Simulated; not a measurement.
# SiSe2 monolayer (2H) under uniaxial strain along the armchair direction, normal to a, with the width clamped, part 2 of 2

Aim: how do the optical modes of SiSe2 monolayer (2H) shift and split under this strain?

DFT PBE, scalar-relativistic, plane waves, PAW; PAW set soft_1.

So far, highest optical mode at the zone centre (no LO-TO term) (cm⁻¹): step 5 (modes at rest) 356.

### Step 6. Relaxation of a member: uniaxial strain of +5 % along the armchair direction, normal to a, with the width clamped

The cell takes a uniaxial strain of +5 % along the armchair direction, normal to a, with the width clamped. The cell is held, and the atoms relax in it.

The input, input.yaml:

```yaml
crystal:
  lattice:
    - [3.4359137026, 0.0, 0.0]
    - [-1.7179568513, 3.1243679792, 0.0]
    - [0.0, 0.0, 30.46]
  atoms:
    - { symbol: Si, position: [0.3328359055, 0.665671811, 0.3282994091] }
    - { symbol: Se, position: [0.6669153806, 0.3338307612, 0.3804330801] }
    - { symbol: Se, position: [0.6669153806, 0.3338307612, 0.2761657381] }
  periodic: [true, true, false]
kpoints:
  mp_grid: { grid: [15, 15, 1] }
hamiltonian:
  xc: pbe
  pseudopotentials: { kind: paw, paw: { folder: soft_1 } }
scf:
  occupations: { method: methfessel_paxton, width: 0.2 }
output:
  forces: true
  stress: true
  eigenvalues: true
relax:
  adjacent_minimum: "off"
  f_tol: 0.001
  max_steps: 60
```

Command:

```console
$ dft run input.yaml --threads 4 --pin off --max-ram 16384MiB --backend cpu --events-out ev --progress --plain --runs-dir out
```

Numbers of over 12 decimals in the logs are rounded to 6 here.

Output:

```text
[...]
--- Relaxed structure (5 steps of the walk, 5 accepted, 0 SCFs on fresh bases) ---
  F+E_penalty+E_count = -11573.70469392 eV   max|allowed force component| = 3.002e-4 eV/Å
  cell:  # Å, volume = 326.9899 Å³
    - [3.4359137026, 0.0, 0.0]
    - [-1.7179568513, 3.1243679792, 0.0]
    - [0.0, 0.0, 30.46]
  atoms:
    - { symbol: Si, position: [0.332202, 0.664403, 0.3282994091] }
    - { symbol: Se, position: [0.667232, 0.334465, 0.380423] }
    - { symbol: Se, position: [0.667232, 0.334465, 0.276176] }
[key lines of the parts left out:]
SCF converged after 3 iterations
Free energy (F): -11573.704694 eV
Fermi energy:    -5.393114 eV
P = ½ c Tr σ = -2.4696 N/m
```

The job ended after 54 s (4 threads of Arm Neoverse V1, shared host; peak memory 0.85 GiB).

No atom moved by 0.005 Å in the relaxation.

Numbers from this step:

```yaml
area_per_atom: 3.578 Å²
```

The largest force component left is 0.30 meV/Å.

### Step 7. Zone-centre modes of the member: uniaxial strain of +5 % along the armchair direction, normal to a, with the width clamped

The zone-centre modes follow for uniaxial strain of +5 % along the armchair direction, normal to a, with the width clamped.

input.yaml, the sections that differ from step 6:

```yaml
crystal:
  lattice:
    - [3.4359137026, 0.0, 0.0]
    - [-1.7179568513, 3.1243679792, 0.0]
    - [0.0, 0.0, 30.46]
  atoms:
    - { symbol: Si, position: [0.332201685, 0.6644033699, 0.3282994091] }
    - { symbol: Se, position: [0.6672324909, 0.3344649817, 0.3804230669] }
    - { symbol: Se, position: [0.6672324909, 0.3344649817, 0.2761757513] }
  periodic: [true, true, false]
output:
  eigenvalues: true
phonons:
  method: dfpt
# kpoints, hamiltonian, scf: as in step 6
# relax: removed
```

Output:

```text
[...]
Crystal: 3 atoms, lattice volume = 326.990 Å³
Basis set: ecut = 420 eV, 6303 PW (Γ), exchange–correlation on 48×48×432 points (8 copies of the dense FFT grid, shifted against one another)
Bands: 22, of which v1, the nominal top of the filled ones, is band 18 counted from 1 (17 counted from 0)
Symmetry: 4 space group operations
k-points: 64 of 225 (irreducible under 2 space group operations, time reversal used)
[...]
SCF iter  10: F=-11573.704694 eV  HF=-11573.704694 eV  |F-HF|=9.46e-11  |Δ(HF+E_count)|=   1.25e-9  S|Δr|=    0.00e0  Δρ=3.07e-8  dr2=3.72e-12  ethr=1.00e-12  ⟨swp⟩=14.7  Hψ=10855  notcnv=0
SCF 1 converged in 10 iterations: F = -11573.704694 eV  dr2 = 3.72e-12
[...]
SCF converged after 10 iterations
[...]
Free energy (F): -11573.704694 eV
[...]
Internal energy: -11573.706137 eV  (E = F + TS)
E sigma→0 (E₀):  -11573.705055 eV
Entropy (-TS):   0.001443 eV (0.481 meV/atom)
Fermi energy:    -5.393117 eV
[...]
--- Band table (eV; the first three rows and the last of 64) ---
  k-point 0: bands = [... 14 lower, -6.6285, -6.3454, -5.2295, -4.9513, -4.6457, -2.3058, -1.7821, -1.5399]
  k-point 1: bands = [... 14 lower, -7.2267, -6.4426, -5.6036, -5.0085, -4.1649, -2.4075, -1.6514, -1.2404]
  k-point 2: bands = [... 14 lower, -7.5548, -6.6902, -6.3604, -5.1629, -3.6736, -2.4965, -1.3257, -0.7203]
  k-point 63: bands = [... 14 lower, -9.8538, -9.4947, -7.4069, -6.0030, -4.5354, -2.4909, -1.2299, -0.5049]
[...]
ASR residual: 3.025e-5 → 0.000e0 eV/Å²; symmetrization residual: 1.948e-6 eV/Å²
[...]
ASR residual per site (eV/Å²): 3.01e-5 2.93e-5 3.02e-5
  Γ frequencies (cm⁻¹): -124.86 -113.69 0.00 0.00 0.00 157.80 199.02 226.44 349.74
[...]
```

Wall time 2.1 min (4 threads); peak memory 1.8 GiB; 8.1 min of CPU time.

This step gave:

| Item | Value |
| --- | --- |
| sum-rule residual before enforcement | 3.02e-5 eV/Å² |
| point group | mm2 |
| highest optical mode at the zone centre (no LO-TO term) | 349.7 cm⁻¹ |
| lowest optical zone-centre mode | -124.9 cm⁻¹ |

Patterns of degenerate modes are one choice out of their space. The modes at Γ (shares of kinetic energy by element, %) (negative means imaginary):

| mode | frequency (cm⁻¹) | symmetry | Si % | Se % |
| --- | --- | --- | --- | --- |
| 1 | -124.9 | B1 | 0 | 100 |
| 2 | -113.7 | A2 | 0 | 100 |
| 3 | 0.0 | acoustic | 15 | 85 |
| 4 | 0.0 | acoustic | 15 | 85 |
| 5 | 0.0 | acoustic | 15 | 85 |
| 6 | 157.8 | A1 | 83 | 17 |
| 7 | 199.0 | B2 | 85 | 15 |
| 8 | 226.4 | A1 | 1 | 99 |
| 9 | 349.7 | B1 | 85 | 15 |

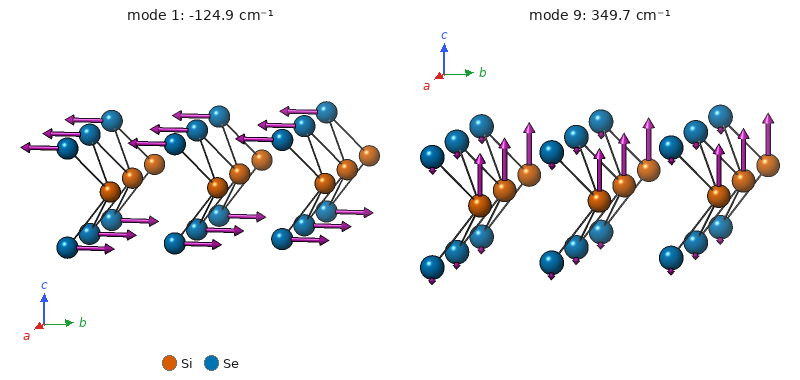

Displacement patterns of modes 1 and 9 at Γ; arrows are exaggerated. 3×3×1 cells are drawn.

The lowest optical mode is imaginary, 124.9i cm⁻¹, so the energy falls along it, and the highest lies at 349.7 cm⁻¹.

### Step 8. Relaxation of a member: uniaxial strain of -3 % along the armchair direction, normal to a, with the width clamped

The cell takes a uniaxial strain of -3 % along the armchair direction, normal to a, with the width clamped. The cell is held, and the atoms relax in it.

input.yaml, the sections that differ from step 7:

```yaml
crystal:
  lattice:
    - [3.4359137026, 0.0, 0.0]
    - [-1.7179568513, 2.8863208951, 0.0]
    - [0.0, 0.0, 30.46]
  atoms:
    - { symbol: Si, position: [0.3328398805, 0.665679761, 0.3282994091] }
    - { symbol: Se, position: [0.6669133931, 0.3338267861, 0.3807706693] }
    - { symbol: Se, position: [0.6669133931, 0.3338267861, 0.2758281489] }
  periodic: [true, true, false]
output:
  forces: true
  stress: true
  eigenvalues: true
relax:
  adjacent_minimum: "off"
  f_tol: 0.001
  max_steps: 60
# kpoints, hamiltonian, scf: as in step 7
# phonons: removed
```

Output:

```text
[...]
Crystal: 3 atoms, lattice volume = 302.076 Å³
Basis set: ecut = 420 eV, 5925 PW (Γ), exchange–correlation on 48×48×432 points (8 copies of the dense FFT grid, shifted against one another)
Bands: 22, of which v1, the nominal top of the filled ones, is band 18 counted from 1 (17 counted from 0)
Symmetry: 4 space group operations
[...]
--- Relaxed structure (5 steps of the walk, 5 accepted, 0 SCFs on fresh bases) ---
  F+E_penalty+E_count = -11573.74185578 eV   max|allowed force component| = 1.326e-4 eV/Å
  cell:  # Å, volume = 302.0764 Å³
    - [3.4359137026, 0.0, 0.0]
    - [-1.7179568513, 2.8863208951, 0.0]
    - [0.0, 0.0, 30.46]
  atoms:
    - { symbol: Si, position: [0.332478, 0.664956, 0.3282994091] }
    - { symbol: Se, position: [0.667094, 0.334189, 0.380888] }
    - { symbol: Se, position: [0.667094, 0.334189, 0.275711] }
[key lines of the parts left out:]
SCF converged after 2 iterations
Free energy (F): -11573.741856 eV
Fermi energy:    -5.115090 eV
P = ½ c Tr σ = 1.6970 N/m
```

It took 48 s on 4 threads; peak memory 0.8 GiB; 3.1 min of CPU time.

No atom moved by 0.005 Å in the relaxation.

This step gave:

```yaml
area_per_atom: 3.306 Å²
```

The largest force component left is 0.13 meV/Å.

### Step 9. Zone-centre modes of the member: uniaxial strain of -3 % along the armchair direction, normal to a, with the width clamped

The zone-centre modes follow for uniaxial strain of -3 % along the armchair direction, normal to a, with the width clamped.

input.yaml, the sections that differ from step 8:

```yaml
crystal:
  lattice:
    - [3.4359137026, 0.0, 0.0]
    - [-1.7179568513, 2.8863208951, 0.0]
    - [0.0, 0.0, 30.46]
  atoms:
    - { symbol: Si, position: [0.3324779776, 0.6649559552, 0.3282994091] }
    - { symbol: Se, position: [0.6670943445, 0.334188689, 0.3808879124] }
    - { symbol: Se, position: [0.6670943445, 0.334188689, 0.2757109058] }
  periodic: [true, true, false]
output:
  eigenvalues: true
phonons:
  method: dfpt
# kpoints, hamiltonian, scf: as in step 8
# relax: removed
```

Output:

```text
[...]
Crystal: 3 atoms, lattice volume = 302.076 Å³
Basis set: ecut = 420 eV, 5925 PW (Γ), exchange–correlation on 48×48×432 points (8 copies of the dense FFT grid, shifted against one another)
Bands: 22, of which v1, the nominal top of the filled ones, is band 18 counted from 1 (17 counted from 0)
Symmetry: 4 space group operations
[...]
k-point 63: bands = [... 14 lower, -9.8495, -9.5853, -7.5137, -6.1920, -4.2040, -2.2556, -0.0981, 0.2261]
  ° read free of the cell's end (the report's vacuum.weakly_bound_levels)
[...]
ASR residual: 1.553e-5 → 0.000e0 eV/Å²; symmetrization residual: 1.880e-6 eV/Å²
[...]
ASR residual per site (eV/Å²): 1.55e-5 1.11e-5 1.20e-5
  Γ frequencies (cm⁻¹): -96.47 -92.33 0.00 0.00 0.00 203.11 204.76 219.76 347.08
[...]
[key lines of the parts left out:]
SCF converged after 11 iterations
Free energy (F): -11573.741856 eV
Fermi energy:    -5.115093 eV
```

It took 2.1 min on 4 threads; peak memory 1.7 GiB.

This step gave:

```yaml
sum_rule_residual_before_enforcement: 1.55e-5 eV/Å²
highest_optical_mode_at_the_zone_centre_no_lo_to_term: 347.1 cm⁻¹
lowest_optical_zone_centre_mode: -96.47 cm⁻¹
```

Patterns of degenerate modes are one choice out of their space. The modes at Γ (shares of kinetic energy by element, %) (negative means imaginary):

| mode | frequency (cm⁻¹) | symmetry | Si % | Se % |
| --- | --- | --- | --- | --- |
| 1 | -96.5 | A2 | 0 | 100 |
| 2 | -92.3 | B1 | 0 | 100 |
| 3 | 0.0 | acoustic | 15 | 85 |
| 4 | 0.0 | acoustic | 15 | 85 |
| 5 | 0.0 | acoustic | 15 | 85 |
| 6 | 203.1 | A1 | 5 | 95 |
| 7 | 204.8 | B2 | 85 | 15 |
| 8 | 219.8 | A1 | 80 | 20 |
| 9 | 347.1 | B1 | 85 | 15 |

The lowest optical mode is imaginary, 96.5i cm⁻¹, so the energy falls along it, and the highest lies at 347.1 cm⁻¹.

Between step 5 and this run (strain -3 %) the value for the highest optical mode at the zone centre (no LO-TO term) moves from 356 cm⁻¹ to 347 cm⁻¹ (-2 %).

### Step 10. The series together

The members are set side by side, also those not shown above.

Energies are extrapolated to zero smearing, and E0 is that at rest; imaginary frequencies occur in the series; the cell is clamped and the atoms are relaxed; all runs use 15×15×1 k points and Methfessel-Paxton smearing of 0.2 eV. State of the crystal along the series:

| strain (%) | E - E0 (meV/atom) |
| --- | --- |
| -3 | 8.707 |
| -2 | 3.852 |
| -1 | 0.965 |
| 0 | 0 |
| 1 | 0.8694 |
| 2 | 3.471 |
| 3 | 7.701 |
| 4 | 13.46 |
| 5 | 20.66 |

Optical modes are counted from below at rest and tracked from member to member by their patterns, and modes that stay within 0.3 cm⁻¹ of each other stand once; labels, where given, are those at rest, then, where named, those of the strained cell; imaginary frequencies occur in the series; the cell is clamped and the atoms are relaxed; all runs use 15×15×1 k points and Methfessel-Paxton smearing of 0.2 eV. Optical modes along the series:

| strain (%) | optical mode 1 E'' single part (cm⁻¹) | optical mode 2 E'' to A2 single part (cm⁻¹) | optical mode 3 E' to A1 single part (cm⁻¹) | optical mode 4 E' single part (cm⁻¹) | optical mode 5 A1' to A1 (cm⁻¹) | optical mode 6 A2'' (cm⁻¹) |
| --- | --- | --- | --- | --- | --- | --- |
| -3 | -92.33 | -96.47 | 219.8 | 204.8 | 203.1 | 347.1 |
| -2 | -97.69 | -100.7 | 215.2 | 203.9 | 207.3 | 351.5 |
| -1 | -102.4 | -104 | 208 | 203.1 | 213 | 354.4 |
| 0 | -106.7 | -106.7 | 202.1 | 202.1 | 216 | 355.9 |
| 1 | -110.7 | -108.8 | 194.9 | 201.1 | 218.5 | 356.2 |
| 2 | -114.4 | -110.6 | 186.9 | 200.2 | 220.6 | 355.8 |
| 3 | -118 | -111.9 | 177.9 | 199.7 | 222.4 | 354.5 |
| 4 | -121.5 | -112.9 | 168.3 | 199.3 | 224.3 | 352.5 |
| 5 | -124.9 | -113.7 | 157.8 | 199 | 226.4 | 349.7 |

Value and slope at zero strain of a cubic (a lower polynomial where under five rows exist) through the rows within 2 % of rest. Slopes at rest:

| mode | frequency (cm⁻¹) | shift per percent of strain (cm⁻¹) |
| --- | --- | --- |
| optical mode 3 E' to A1 single part | 201.8 | -6.37 |
| optical mode 4 E' single part | 202.1 | -1.02 |
| optical mode 5 A1' to A1 | 216.2 | 2.56 |
| optical mode 6 A2'' | 355.9 | 0.9 |

### Step 11. Outcome

```yaml
members: 9
highest_optical_mode_at_the_zone_centre_no_lo_to_term_at_rest: 355.9 cm⁻¹
optical_mode_3_e_to_a1_single_part_shift_per_percent: -6.37 cm⁻¹
optical_mode_4_e_single_part_shift_per_percent: -1.02 cm⁻¹
optical_mode_5_a1_to_a1_shift_per_percent: 2.56 cm⁻¹
optical_mode_6_a2_shift_per_percent: 0.90 cm⁻¹
```

The strain lowers the symmetry: the level at 202.1 cm⁻¹ splits, into 157.8 and 199.0 cm⁻¹ at +5 %. Within 2 % of rest optical mode 5 A1' to A1 and optical mode 6 A2'' bend away from a straight line, so a single slope holds only near rest. The fastest shift in the table of slopes is -6.4 cm⁻¹ for each percent (optical mode 3 E' to A1 single part). The width is clamped, so the contraction across the strain that a free sheet shows is left out. A mode is imaginary at strain (%) -3, -2, -1, 0, 1, 2, 3, 4 and 5, where this structure is not a minimum. The patterns mix along the series (least overlap between neighbouring members 0.59), so columns can swap where modes come close. These are harmonic frequencies at zero temperature: anharmonic shifts, linewidths and thermal expansion are left out. With no gap, or one that is small against the smearing, the frequencies hang on the k mesh and the smearing, most of all near Kohn anomalies. A semilocal functional can close a gap that the real compound would have, so the metallic treatment may be an artefact of the level. The starting cell was built on a prototype and not taken from a measurement. Only the zone centre was solved, so an instability at another wavevector cannot show here.

[Logs are printed without paths, hosts, clocks, repeated set-up lines and the standing remarks that a program may print on its own settings, such as how far it seeks lower states.]

[Hosts, paths, dates, database ids (printed as entryN), source tags and the programs' standing remarks are cut or masked in the printed files.]
